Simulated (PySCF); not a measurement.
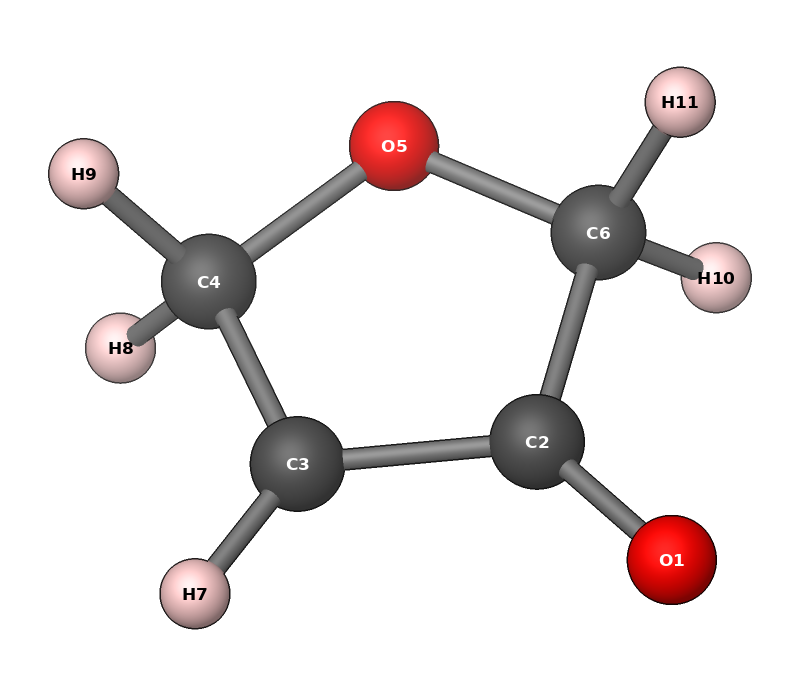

Charge 0, doublet. The geometry was computed by an optimisation with GFN2-xTB. No frequency run is at hand to confirm it as a minimum. Method: UKS B3LYP, pcH-1 on C H O, non-relativistic (PySCF 2.14.0).

Give the isotropic hyperfine couplings (Fermi-contact term alone) of O1, C2, C3, C4, O5, C6, H7, H8, H9, H10, H11.

```json
{"atom": "O1", "isotope": "17O", "a_iso (MHz)": "−19.4"}
{"atom": "C2", "isotope": "13C", "a_iso (MHz)": "−37.9"}
{"atom": "C3", "isotope": "13C", "a_iso (MHz)": "61.7"}
{"atom": "C4", "isotope": "13C", "a_iso (MHz)": "−32.1"}
{"atom": "O5", "isotope": "17O", "a_iso (MHz)": "0.9"}
{"atom": "C6", "isotope": "13C", "a_iso (MHz)": "−5.5"}
{"atom": "H7", "isotope": "1H", "a_iso (MHz)": "−48.9"}
{"atom": "H8", "isotope": "1H", "a_iso (MHz)": "134.2"}
{"atom": "H9", "isotope": "1H", "a_iso (MHz)": "134.1"}
{"atom": "H10", "isotope": "1H", "a_iso (MHz)": "11.6"}
{"atom": "H11", "isotope": "1H", "a_iso (MHz)": "11.6"}
```

The PySCF run behind this (11 atoms in its input) took 28 s (wall time) on one thread (processor not recorded).
